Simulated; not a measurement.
System: TiSn₃O₈, space group Cmmm (No. 65) (cell built by us, not taken from a database).

Structure:
```
Sn O Ti
1.0
     3.34158   -3.33649    0.00000
     3.34158    3.33649    0.00000
     0.00000    0.00000    6.30789
Sn O Ti
3 8 1
Direct
  0.50000 0.50000 0.25472
  0.00000 0.00000 0.00000
  0.50000 0.50000 0.74528
  0.19005 0.19005 0.26151
  0.80995 0.80995 0.26151
  0.69402 0.30598 0.00000
  0.30598 0.69402 0.00000
  0.19005 0.19005 0.73849
  0.80995 0.80995 0.73849
  0.70356 0.29644 0.50000
  0.29644 0.70356 0.50000
  0.00000 0.00000 0.50000
```

How it was computed, with an electronic-structure code: perturbation theory at the zone centre of a relaxed insulator, optical modes (intensities summed over a level), dielectric tensors and Born charges, a negative frequency is imaginary, spin-unpolarised plane waves. Level: PBEsol.

periodic directions 3; potentials PAW; wave cutoff 420 eV; k mesh 4×4×4.

Predict the infrared spectrum of the zone-centre phonons.

The strongest infrared line is at 376.3 cm⁻¹, followed by 535.0 (46 % of it), 233.1 (36 % of it) and 590.8 (28 % of it).

```csv
frequency (cm⁻¹),infrared ((debye/Å)²/amu)
114.4,1.68
118.4,0
127.3,0
139.8,2.39
174.3,0
207.3,8.7
210.9,27.7
233.1,37.2
260.6,0
261.4,8.97
278.3,0
280.7,0
296.1,0
307.3,16.2
310.7,0.053
340.8,6.95
369.8,0
376.3,104
405.5,0
446.1,7
463.7,0
478.3,22.5
525.6,4.69
535.0,47.3
540.3,0
547.6,0
569.6,0
574.9,0.005
583.3,0
590.8,29.5
646.7,0.881
690.8,0
744.4,0
```

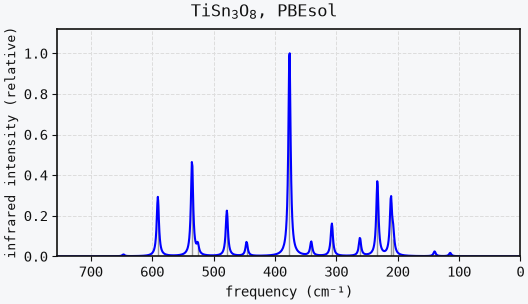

Lines are broadened by Lorentzians of 4.3 cm⁻¹ full width; the spectrum is scaled to its strongest line. These are zero-field (TO) frequencies; inactive modes don't show.

Keep in mind: empty bands loosely converged; field response not settled on the k mesh; reference bands not vouched for.

Run time: the PBEsol phonon run behind this took 43 s of wall time on one NVIDIA H100 GPU, with 2 threads of AMD EPYC 7R13 (Zen 3). The host was shared, so the time is rough. The program was a development build.
